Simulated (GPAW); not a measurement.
# Property calculation of CH3BrSi

CH3BrSi, computed with PBE/real-space grid, RKS, scalar-relativistic datasets (GPAW 26.7.0).

Some settings of this run were made unusual or wrong on purpose. The geometry comes from this level: PBE0-D4/def2-TZVP.

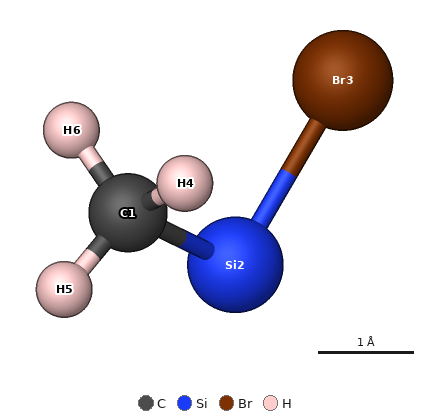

**Figure 1.** The structure as given in the input (ball-and-stick view, seen at a tilt; atoms are numbered from 1 in the order of the input). Bond lengths as drawn: Br–Si 2.26 Å, C–H 1.09 to 1.10 Å and C–Si 1.89 Å.

## Input file (run.py)
```python
import numpy as np
from ase.io import read
from ase.units import Debye
from gpaw import GPAW

# Set up the molecule
molecule = read('mol.xyz')
molecule.center(vacuum=4.5)

# DFT calculator
gpaw_calc = GPAW(mode='fd',
                 convergence={'energy': 0.5, 'density': 0.5, 'eigenstates': 1.0},
                 maxiter=53,
                 xc='PBE',
                 h=0.2,
                 txt='-')
molecule.calc = gpaw_calc

energy = molecule.get_potential_energy()
print(f'Energy: {energy:.5f} eV')
forces = molecule.get_forces()
print('Forces (eV/Ang)')
for symbol, f in zip(molecule.symbols, forces):
    print(f'{symbol:2} {f[0]:9.4f} {f[1]:9.4f} {f[2]:9.4f}')
dipole = molecule.get_dipole_moment() / Debye
print(f'Dipole = {np.linalg.norm(dipole):.3f} D')
homo, lumo = gpaw_calc.get_homo_lumo()
print(f'HOMO                    {homo:.3f} eV')
print(f'LUMO = {lumo:.3f} eV')
print(f'Gap                     {lumo - homo:.3f} eV')
```

## File mol.xyz
```
6

C     -0.433600     0.379100    -0.206800
Si     0.012600    -0.760500     1.231000
Br     1.998300    -1.515000     0.446600
H      0.332000     1.154200    -0.325800
H     -1.402000     0.859000    -0.043400
H     -0.465200    -0.180900    -1.147800
```

Launched with:
```bash
python3 -u run.py | tee run.out
```

## Log
```
__  _  _
 | _ |_)|_||  |
 |__||  | ||/\| - 26.7.0

units:  Angstrom and eV
cores:  1
OpenMP: False

Versions:
  Python: 3.12.14
  ASE:    3.29.0
  Numpy:  2.5.5
  Scipy:  1.18.1
  Libxc:  7.0.0

Input parameters:
  mode=FD(),
  convergence={'energy': 0.5, 'density': 0.5, 'eigenstates': 1.0},
  h=0.2,
  maxiter=53,
  xc=XC(name='PBE')

Diagonalizing LCAO Hamiltonian
Converting LCAO to fd mode
        .-----------------------------.
       /|                             |
      / |                             |
     /  |                             |
    /   |                             |
   /    |                             |
  /     |                             |
 *      |                             |
 |      |                             |
 |      |         Si                  |
 |      |       H C H                 |
 |      |              Br             |
 |      |         H                   |
 |      |                             |
 |      .-----------------------------.
 |     /                             /
 |    /                             /
 |   /                             /
 |  /                             /
 | /                             /
 |/                             /
 *-----------------------------*

Atoms  # Å, Bohr magnetons
|   | symbol |        x |        y |        z |    initial magnetic moments |
|---|--------|----------|----------|----------|-----------------------------|
| 0 |      C | 5.468400 | 6.394100 | 5.441000 | ( 0.0000,  0.0000,  0.0000) |
| 1 |     Si | 5.914600 | 5.254500 | 6.878800 | ( 0.0000,  0.0000,  0.0000) |
| 2 |     Br | 7.900300 | 4.500000 | 6.094400 | ( 0.0000,  0.0000,  0.0000) |
| 3 |      H | 6.234000 | 7.169200 | 5.322000 | ( 0.0000,  0.0000,  0.0000) |
| 4 |      H | 4.500000 | 6.874000 | 5.604400 | ( 0.0000,  0.0000,  0.0000) |
| 5 |      H | 5.436800 | 5.834100 | 4.500000 | ( 0.0000,  0.0000,  0.0000) |

Unit cell  # Å
| periodic |         x |         y |         z |   lengths |    angles |
|----------|-----------|-----------|-----------|-----------|-----------|
|       no | 12.400300 |  0.000000 |  0.000000 | 12.400300 | 90.000000 |
|       no |  0.000000 | 11.669200 |  0.000000 | 11.669200 | 90.000000 |
|       no |  0.000000 |  0.000000 | 11.378800 | 11.378800 | 90.000000 |

Number of symmetries: 1
Symmetry operations  # r_c * U_cc + t_c -> r_c
|   | kind |            matrix            |
|---|------|------------------------------|
| 0 |  E   |  1, 0, 0,  0, 1, 0,  0, 0, 1 |

BZ-sampling:
  Number of BZ points: 1
  Number of IBZ points: 1

  Monkhorst-Pack size: [1, 1, 1]
  Monkhorst-Pack shift: [0, 0, 0]

K-points  # in reciprocal-cell coordinates
|   |                                coordinates |     weight |
|---|--------------------------------------------|------------|
| 0 | (  0.00000000,   0.00000000,   0.00000000) | 1.00000000 |

Uniform wave function grid shape: (np.int64(63), np.int64(59), np.int64(55))
Spin-components: 1 (collinear spins)
Bands:           15
Projectors:      24
Spin-degeneracy: 2
Datatype:        float64

  Storage: CPU
  Wave functions: 24_532_200 bytes (24_532_200 per core)

Parallelization:
  kpt:    1
  domain: 1
  band:   1

Density:
  Valence electrons: 18.0
  Components: 1
  Grid points: [64 60 56]
  Charge: 0.0  # |e|

Potential:
  Grid points: [64 60 56]

species:
  C:
    name:    Carbon
    Z:       6.0
    valence: 4
    core:    2
    charge:  0.0  # [|e|]
    file:    C.PBE.gz
    compensation charges:
      type: gauss
      rc: 0.20  # [Å]
      lmax: 2
    cutoffs:
      filter: 1.14  # [Å]
      core: 1.14  # [Å]
    projectors
    | kind |    occ | energy [eV] | rcut [Å] |
    |------|--------|-------------|----------|
    |   2s |  2.000 |     -13.751 |    0.635 |
    |   2p |  2.000 |      -5.284 |    0.635 |
    |    s |        |      13.461 |    0.635 |
    |    p |        |      21.927 |    0.635 |
    |    d |        |       0.000 |    0.635 |

    Using partial waves for C as LCAO basis

  Si:
    name:    Silicon
    Z:       14.0
    valence: 4
    core:    10
    charge:  0.0  # [|e|]
    file:    Si.PBE.gz
    compensation charges:
      type: gauss
      rc: 0.33  # [Å]
      lmax: 2
    cutoffs:
      filter: 1.86  # [Å]
      core: 2.06  # [Å]
    projectors
    | kind |    occ | energy [eV] | rcut [Å] |
    |------|--------|-------------|----------|
    |   3s |  2.000 |     -10.812 |    1.058 |
    |   3p |  2.000 |      -4.081 |    1.058 |
    |    s |        |      16.399 |    1.058 |
    |    p |        |      23.130 |    1.058 |
    |    d |        |       0.000 |    1.058 |

    Using partial waves for Si as LCAO basis

  Br:
    name:    Bromine
    Z:       35.0
    valence: 7
    core:    28
    charge:  0.0  # [|e|]
    file:    Br.PBE.gz
    compensation charges:
      type: gauss
      rc: 0.35  # [Å]
      lmax: 2
    cutoffs:
      filter: 1.98  # [Å]
      core: 2.38  # [Å]
    projectors
    | kind |    occ | energy [eV] | rcut [Å] |
    |------|--------|-------------|----------|
    |   4s |  2.000 |     -20.121 |    1.111 |
    |   4p |  5.000 |      -7.861 |    1.111 |
    |    s |        |       7.091 |    1.111 |
    |    p |        |      19.351 |    1.111 |
    |    d |        |       0.000 |    1.111 |

    Using partial waves for Br as LCAO basis

  H:
    name:    Hydrogen
    Z:       1.0
    valence: 1
    core:    0
    charge:  0.0  # [|e|]
    file:    H.PBE.gz
    compensation charges:
      type: gauss
      rc: 0.15  # [Å]
      lmax: 2
    cutoffs:
      filter: 0.85  # [Å]
      core: 0.53  # [Å]
    projectors
    | kind |    occ | energy [eV] | rcut [Å] |
    |------|--------|-------------|----------|
    |   1s |  1.000 |      -6.494 |    0.476 |
    |    s |        |      20.717 |    0.476 |
    |    p |        |       0.000 |    0.476 |

    Using partial waves for H as LCAO basis

Reference energy: -79853.690582  # eV

eigensolver:
  PPCG
  Converge bands: occupied
  niter=2

density mixing:
  MSR1-Mixer
  Pratt-step length: 0.05
  Maximum mixing coefficient: 0.75
  Old densities: 10
  SVD Regularization: 0.005
  Good broyden scale: 1.0
  Trust region scale: 1.0
  Backstep threshold: 4.0
  History deletion threshold: 6.0
  Fourier metric: weight=20.0, sigma=0.015

occupation numbers:
  # Zero width

FastPoissonSolver using
    Stencil: 6*3+1=19 point O(h^6) finite-difference Laplacian
    FFT axes: []
    FST axes: [np.int64(2), np.int64(1), np.int64(0)]

xc functional:
  name: PBE with 2 nearest neighbor stencil
interpolation: tri-quintic # 5. degree polynomial

Initialization done in: 6.843 s

convergence criteria:
- Maximum [total energy] change in last 3 cyles: 0.5 eV / valence electron
- Maximum integral of absolute [dens]ity change: 0.5 electrons / valence electron
- Maximum integral of absolute [eigenst]ate change: 1 eV^2 / valence electron
maximum number of iterations: 53

SCF iterations
|iter     |     time |      energy | eigst |  dens |
|---------|----------|-------------|-------|-------|
|iter:   1| 00:00:09 |  -29.746525 | +0.98 |       |
|iter:   2| 00:00:13 |  -29.083504 | -0.21c| -0.70c|
|iter:   3| 00:00:16 |  -26.450964c| +0.29 | -0.74c|
|iter:   4| 00:00:20 |  -26.401136c| -0.09c| -1.33c|

Converged in 4 steps
SCF loop duration: 13.949 s (3.487 s/step)
Energy contributions relative to reference atoms: (reference = -79853.690582)

Energy contributions:
  Kinetic:          32.592624
  Coulomb:         -36.804265
  Zero:              1.104904
  External:          0.000000
  Xc:              -23.294399
  Entropy:           0.000000
  Spinorbit:         0.000000
  ----------------------------
  Free energy:     -26.401136
  Extrapolated:    -26.401136

dipole moment: (-0.227435, 0.189853, -0.082964)  # |e|*Ang

Fermi level: -4.668
Eigenvalues  # (at kpt = [0.000, 0.000, 0.000])
| band index |      eig [eV] | occ [0-2] |
|------------|---------------|-----------|
|          0 |       -19.983 |     2.000 |
|          1 |       -17.794 |     2.000 |
|          2 |       -11.915 |     2.000 |
|          3 |       -10.571 |     2.000 |
|          4 |       -10.480 |     2.000 |
|          5 |        -8.606 |     2.000 |
|          6 |        -7.647 |     2.000 |
|          7 |        -7.402 |     2.000 |
|          8 |        -5.787 |     2.000 |
|          9 |        -3.549 |     0.000 |
|         10 |        -1.072 |     0.000 |
|         11 |        -0.431 |     0.000 |
|         12 |         0.642 |     0.000 |
|         13 |         0.905 |     0.000 |
|         14 |         1.058 |     0.000 |

Gap: 2.238 eV
Transition (v -> c):
  (s=0, k=0, n=8, [0.00, 0.00, 0.00]) -> (s=0, k=0, n=9, [0.00, 0.00, 0.00])
No difference between direct/indirect transitions
vacuum-level: 0.000  # V
Energy: -26.40114 eV

Forces  # eV/Ang
|        x |        y |        z |
|----------|----------|----------|
| -0.05715 |  0.24823 | -0.27977 |  # C    0
|  0.28834 | -0.21808 |  0.22746 |  # Si   1
|  0.33102 | -0.23510 |  0.12280 |  # Br   2
|  0.37773 |  0.52096 | -0.11121 |  # H    3
| -0.62149 |  0.21478 | -0.05017 |  # H    4
| -0.00583 | -0.37111 | -0.63414 |  # H    5

Force computation time: 0.303  # s
Forces (eV/Ang)
C    -0.0572    0.2482   -0.2798
Si    0.2883   -0.2181    0.2275
Br    0.3310   -0.2351    0.1228
H     0.3777    0.5210   -0.1112
H    -0.6215    0.2148   -0.0502
H    -0.0058   -0.3711   -0.6341
Dipole = 1.478 D
HOMO                    -5.787 eV
LUMO = -3.549 eV
Gap                     2.238 eV
```

## What the run reported

- outcome: converged
- energy relative to the program's reference atoms: −26.4011 eV
- largest force: 0.735 eV/Å
- HOMO: −5.79 eV
- LUMO: −3.55 eV
- dipole moment: 1.48 D
- hardware: 1 thread of Intel Xeon @ 2.50GHz (Skylake/Cascade Lake), 189 GiB of memory available, shared host
- wall time: 23 s
- peak memory: 0.52 GiB

## What went wrong

Some settings of this run were drawn to be unusual or wrong (conv set to {"energy": 0.5, "density": 0.5, "eigenstates": 1.0}). It converged; results that depend on the unusual settings are not reference values.
